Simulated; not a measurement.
# Sc on Ir(111): the work function

The potential energy of an electron, averaged over planes parallel to the surface, for a clean slab of Ir(111) and one with Sc on its upper face (PBE-D3(BJ)). Zero is each slab's Fermi level.

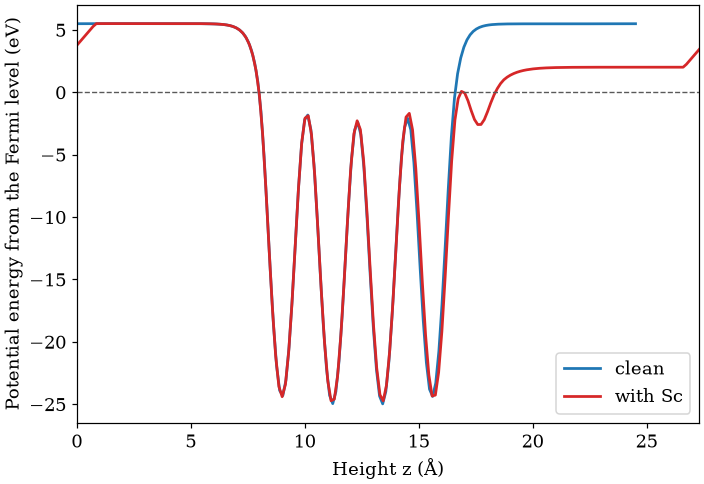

There is one Sc atom to 25.5 Å² of surface. Sc lowers the work function of the covered face from 5.48 to 2.00 eV; the bare lower face of the same slab stays at 5.50 eV. A drop means that the layer carries a dipole with its positive end outwards, of 0.49 e Å for each adsorbate. The slopes at the cell's edges are the counter-step of the dipole correction.

Unless a measurement is named, the values are calculated.

Wall times of the underlying runs (PBE-D3(BJ), cutoff 420 eV), all on 4 threads of Arm Neoverse V2, shared host:

| run | formula | atoms | k-mesh | wall time |
| --- | --- | --- | --- | --- |
| relaxation of atoms | Ir | 4 | 13×13×1 | 9.6 s |
| relaxation of atoms and DOS | ScIr16 | 17 | 7×7×1 | 4.6 min |
